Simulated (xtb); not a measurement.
## GeNH3Cl: polarizability calculation

- system: GeNH3Cl, multiplicity 2, SMILES [NH][GeH2][Cl]
- method: PTB (xtb 6.7.1 later snapshot)

The geometry comes from this level: PBE0-D4/def2-TZVP.

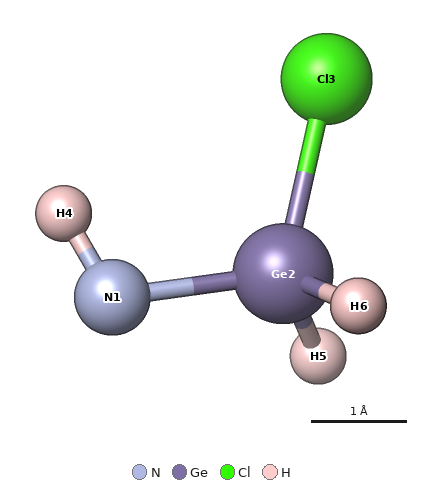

*The structure as given in the input (ball-and-stick view, seen at a tilt; atoms are numbered from 1 in the order of the input). Sticks mark near contacts.*

Bond lengths as drawn: Cl–Ge 2.16 Å, Ge–H 1.53 Å, Ge–N 1.85 Å and H–N 1.02 Å.

## The input (mol.xyz)
```
6

N     -0.52320000    -1.38300000    -0.26300000
Ge     0.41560000     0.16370000     0.12170000
Cl    -0.80310000     1.93840000    -0.08790000
H     -1.48990000    -1.16160000    -0.52120000
H      1.57030000     0.28350000    -0.87870000
H      0.87250000     0.09500000     1.58290000
```

## File xtb.inp
```
$chrg 0
$spin 1
$end
```

Run on 1 thread of Arm Neoverse V1, 24 GiB of memory available, shared host.

Run as:
```bash
xtb mol.xyz --alpha --ptb -I xtb.inp --parallel 1 > xtb.out 2> xtb.err
```

## The program's output
```
* xtb version 6.7.1
   ID    Z sym.   atoms
    1    7 N      1
    2   32 Ge     2
    3   17 Cl     3
    4    1 H      4-6

           -------------------------------------------------
          |                Calculation Setup                |
           -------------------------------------------------

          program call               : xtb mol.xyz --alpha --ptb -I xtb.inp --parallel 1
          coordinate file            : mol.xyz
          omp threads                :                     1

           -------------------------------------------------
          |                      P T B                      |
           -------------------------------------------------

                              @@@ @

          ...................................................
          :                      SETUP                      :
          :.................................................:
          :  # atomic orbitals                  54          :
          :  # shells                           24          :
          :  # electrons                        19          :
          :  # open shells                       1          :
          :  max. iterations                     2          :
          :  Hamiltonian                       PTB          :
          :  PC potential                    false          :
          :  electronic temp.          300.0000000     K    :
          :  -> integral cutoff          0.2500000E+02      :
          :  verbosity level                     2          :
          ...................................................

          --- Calculation progress: ---
              1st iteration...
              2nd iteration...
          --- Two-step SCF done. ---

           -------------------------------------------------
          |                Property Printout                |
           -------------------------------------------------

    * Orbital Energies and Occupations

         #    Occupation            Energy/Eh            Energy/eV
      -------------------------------------------------------------
         1        2.0000           -0.9904131             -26.9505
         2        2.0000           -0.9409776             -25.6053
         3        2.0000           -0.7335533             -19.9610
         4        2.0000           -0.5088775             -13.8473
         5        2.0000           -0.4942165             -13.4483
         6        2.0000           -0.4777153             -12.9993
         7        2.0000           -0.4294000             -11.6846
         8        2.0000           -0.4201581             -11.4331
         9        2.0000           -0.4124860             -11.2243
        10        1.0000           -0.2302168              -6.2645 (HOMO)
        11                          0.1227931               3.3414 (LUMO)
        12                          0.1504008               4.0926
        13                          0.1750100               4.7623
        14                          0.2114378               5.7535
        15                          0.2417206               6.5776
        16                          0.2454198               6.6782
        17                          0.2770540               7.5390
        18                          0.3418891               9.3033
        19                          0.3542562               9.6398
        20                          0.3885675              10.5735
        21                          0.5066438              13.7865
       ...                                ...                  ...
        54                         61.0483621            1661.2105
      -------------------------------------------------------------
                  HL-Gap            0.3530098 Eh            9.6059 eV
             Fermi-level            0.0000000 Eh            0.0000 eV

    * Atomic partial charges (q)     Shell populations (p)
    ------------------------------------------------------------------------------------
      #  sym   q                     1          2          3          4          5
    ------------------------------------------------------------------------------------
      1  N    -0.11625               0.95880    0.43300    2.50575    1.17727    0.04144
      2  Ge    0.34139               0.72375    0.20178    1.63028    0.54841    0.55440
      3  Cl   -0.13502               1.30225    0.51585    4.05178    1.23180    0.03332
      4  H    -0.02399               0.61924    0.12448    0.28027
      5  H    -0.03304               0.72186    0.24421    0.06697
      6  H    -0.03309               0.72187    0.24424    0.06698
    ------------------------------------------------------------------------------------
      total:   0.00000

Wiberg/Mayer (AO) data.
largest (>0.10) Wiberg bond orders for each atom

 ---------------------------------------------------------------------------
     #   Z sym  total        # sym  WBO       # sym  WBO       # sym  WBO
 ---------------------------------------------------------------------------
     1   7      2.151 --     4      1.094     2      0.983
     2  32      3.790 --     1      0.983     5      0.936     6      0.936
                             3      0.911
     3  17      0.990 --     2      0.911
     4   1      1.135 --     1      1.094
     5   1      1.004 --     2      0.936
     6   1      1.004 --     2      0.936
 ---------------------------------------------------------------------------

Topologies differ in total number of bonds
Writing topology from bond orders to xtbtopo.mol

 --------------------------------------
    Molecular dipole moment (a.u.)
    X        Y        Z
 --------------------------------------
    0.1226  -0.0226   0.0315
 --------------------------------------
    Total dipole moment (a.u. / Debye):
    0.1286   0.3268

 --------------------------------------
    Molecular quadrupole tensor: (a.u.)
         X         Y         Z
    X    3.6626
    Y    4.4068   -6.3212
    Z    0.4572   -0.4641    2.6585

 --------------------------------------
    Numerical polarizability tensor: (a.u.)
         X         Y         Z
    X   44.6163    0.9617    3.2212
    Y    0.9617   48.7864    1.4456
    Z    3.2212    1.4456   34.5876
 --------------------------------------
    Total isotropic dipole polarizability (a.u. / Å³):
   42.6634   6.3221

------------------------------------------------------------------------
------------------------------------------------------------------------
 total:
 *  cpu-time:     0 d,  0 h,  0 min,  0.015 sec
 * ratio c/w:     1.000 speedup
 SCF:
 *  cpu-time:     0 d,  0 h,  0 min,  0.014 sec
 * ratio c/w:     1.000 speedup
```

## Standard error
```
normal termination of xtb
```

## Results in brief

| quantity | value |
| --- | --- |
| outcome | converged |
| electrons treated | 19 |
| dipole moment | 0.33 D |
| peak memory | 0.076 GiB |

## Notes

Further notes kept with the run: no spin polarisation: high-spin states lie too high.
